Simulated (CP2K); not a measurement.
# C3H7Br (SMILES CCCBr): GFN1-xTB

Aim: the energy change on altering one bond length of C3H7Br at GFN1-xTB, from 2 runs. 

The calculation is run with CP2K 2026.2.

7 further runs of the same task are left out: 3 that didn't finish, 4 set aside as unsound or not needed.

### Step 1. The system as given

The species is C3H7Br (11 atoms), meant as a singlet with charge 0. As SMILES, `CCCBr`. The coordinates come from a PBE0-D4/def2-TZVP relaxation. This is one conformer, not always the lowest.

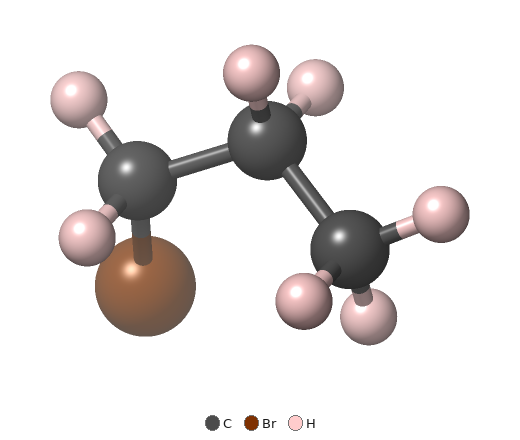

Viewed from a chosen angle; carbon dark grey, bromine brown, hydrogen pink.

### Step 2. The energy at GFN1-xTB

run.inp reads:

```
&GLOBAL
  PROJECT run
  RUN_TYPE ENERGY
  PRINT_LEVEL MEDIUM
&END
&FORCE_EVAL
  METHOD QS
  &DFT
    &QS
      METHOD XTB
      EPS_DEFAULT 1.0E-10
      &XTB
        GFN_TYPE TBLITE
        &TBLITE
          METHOD GFN1
        &END
        CHECK_ATOMIC_CHARGES F
      &END
    &END
    &POISSON
      PERIODIC NONE
      POISSON_SOLVER ANALYTIC
    &END
    &SCF
      SCF_GUESS ATOMIC
      EPS_SCF 1.0E-06
      MAX_SCF 150
      ADDED_MOS 2
      &DIAGONALIZATION
        ALGORITHM STANDARD
      &END
      &MIXING
        METHOD DIRECT_P_MIXING
        ALPHA 0.4
      &END
    &END
    &PRINT
      &MOMENTS
        PERIODIC F
        REFERENCE COM
        MAX_MOMENT 1
      &END
      &MO ON
        ENERGIES T
        OCCUPATION_NUMBERS T
        NDIGITS 6
        &EACH
          QS_SCF 0
        &END
        ADD_LAST NUMERIC
      &END
      &HIRSHFELD OFF
      &END
    &END
  &END
  &SUBSYS
    &CELL
      ABC 12.9 13.7 13.7
      PERIODIC NONE
    &END
    &COORD
      SCALED T
      C    0.44060078   0.59124453   0.53575912
      C    0.46561628   0.48653650   0.56303650
      C    0.54188760   0.43725182   0.49553285
      Br   0.48695736   0.42033212   0.36377372
      H    0.40454651   0.59508394   0.46377372
      H    0.38731395   0.62374088   0.58844526
      H    0.51074031   0.63603285   0.53403650
      H    0.39466279   0.44298905   0.56672263
      H    0.50013566   0.48434672   0.63622628
      H    0.61268605   0.47966788   0.48655474
      H    0.56153101   0.36396715   0.51989781
    &END
  &END
&END
```

Started as:

```sh
OMP_NUM_THREADS=1 cp2k.psmp -i run.inp -o run.out
```

Output:

```text
CP2K| version string:                                       CP2K version 2026.2
[...]
 GLOBAL| Method name                                                        CP2K
[...]
 GLOBAL| Run type                                                         ENERGY
[...]
                             - Atoms:                                         11
[...]
                             - Spherical basis functions:                     35
[...]
 Number of electrons:                                                         26
[...]
  *** SCF run converged in    11 steps ***
[...]
  Fermi energy:                                                -0.26663791339805
[...]
 TB_DIPOLE| Moment [Debye]          0.26784276       0.20962619       1.04454117
 TB_DIPOLE| Derivative [a.u.]       0.00000000       0.00000000       0.00000000
[...]
 ENERGY| Total FORCE_EVAL ( QS ) energy [hartree]            -14.001611744356399
[...]
```

Wall time 0.28 s (1 thread of Arm Neoverse V1, shared host).

### Step 3. The distorted shape

run.inp reads:

```
&GLOBAL
    PROJECT run
    RUN_TYPE ENERGY
    PRINT_LEVEL MEDIUM
&END GLOBAL

&FORCE_EVAL
    METHOD Quickstep
    &DFT
        &QS
            METHOD XTB
            EPS_DEFAULT 1.0E-10
            &XTB
                GFN_TYPE TBLITE
                &TBLITE
                    METHOD GFN1
                &END TBLITE
                CHECK_ATOMIC_CHARGES F
            &END XTB
        &END QS
        &POISSON
            PERIODIC NONE
            POISSON_SOLVER ANALYTIC
        &END POISSON
        &SCF
            SCF_GUESS ATOMIC
            EPS_SCF 1.0E-06
            MAX_SCF 150
            ADDED_MOS 2
            &DIAGONALIZATION
                ALGORITHM STANDARD
            &END DIAGONALIZATION
            &MIXING
                METHOD DIRECT_P_MIXING
                ALPHA 0.4
            &END MIXING
        &END SCF
        &PRINT
            &MOMENTS
                PERIODIC F
                REFERENCE COM
                MAX_MOMENT 1
            &END MOMENTS
            &MO ON
                ENERGIES T
                OCCUPATION_NUMBERS T
                NDIGITS 6
                &EACH
                    QS_SCF 0
                &END EACH
                ADD_LAST NUMERIC
            &END MO
            &HIRSHFELD OFF
            &END HIRSHFELD
        &END PRINT
    &END DFT
    &SUBSYS
        &CELL
            ABC 14.1 14.5 14.8
            PERIODIC NONE
        &END CELL
        &COORD
            SCALED T
            C    0.40378681   0.61415041   0.57059426
            C    0.42667333   0.51521938   0.59584426
            C    0.58019191   0.41277372   0.45837196
            Br   0.52993660   0.39678752   0.33640574
            H    0.37080099   0.61777800   0.50395912
            H    0.35503504   0.64485386   0.61936453
            H    0.46795702   0.65646766   0.56899966
            H    0.36175844   0.47407455   0.59925642
            H    0.45825489   0.51315041   0.66359426
            H    0.64496496   0.45284959   0.45006115
            H    0.59816355   0.34353234   0.48092601
        &END COORD
    &END SUBSYS
&END FORCE_EVAL
```

Started as:

```sh
OMP_NUM_THREADS=1 cp2k.psmp -i run.inp -o run.out
```

Output:

```text
CP2K| version string:                                       CP2K version 2026.2
[...]
 GLOBAL| Method name                                                        CP2K
[...]
 GLOBAL| Run type                                                         ENERGY
[...]
                             - Atoms:                                         11
[...]
                             - Spherical basis functions:                     35
[...]
 Number of electrons:                                                         26
[...]
  *** SCF run converged in    27 steps ***
[...]
  Fermi energy:                                                -0.37506453421834
[...]
 TB_DIPOLE| Moment [Debye]         -0.26008217       0.68732886       0.91058701
 TB_DIPOLE| Derivative [a.u.]       0.00000000       0.00000000       0.00000000
[...]
 ENERGY| Total FORCE_EVAL ( QS ) energy [hartree]            -13.810507898008915
[...]
```

Run time: 0.32 s. Hardware: 1 thread of Arm Neoverse V1, shared host.

### Step 4. Results

At GFN1-xTB:

| quantity | value |
| --- | --- |
| first shape: total energy | -14.00161 Eh |
| first shape: dipole moment (from atomic charges alone) | 1.10 D |
| first shape: HOMO energy | -11.44 eV |
| first shape: LUMO energy | -6.36 eV |
| first shape: HOMO–LUMO gap | 5.08 eV |
| distorted shape: total energy | -13.81051 Eh |
| distorted shape: dipole moment (from atomic charges alone) | 1.17 D |
| distorted shape: HOMO energy | -10.37 eV |
| distorted shape: LUMO energy | -10.04 eV |
| distorted shape: HOMO–LUMO gap | 0.32 eV |
| energy change with the C2–C3 bond stretched from 1.510 to 3.321 Å | 5.200 eV |

**Reading.** One bond (distorted shape) is far stretched, which a spin-restricted single reference describes badly. With the C2–C3 bond stretched from 1.510 to 3.321 Å the energy rises by 5.20 eV (502 kJ/mol). The first shape isn't relaxed at this level, so the change isn't measured from a minimum. A restricted reference can't describe the breaking bond well at this length. The dipole (first shape) comes from point charges on the atoms alone, without atomic dipoles, so it is partial. The dipole (distorted shape) comes from point charges on the atoms alone, without atomic dipoles, so it is partial.
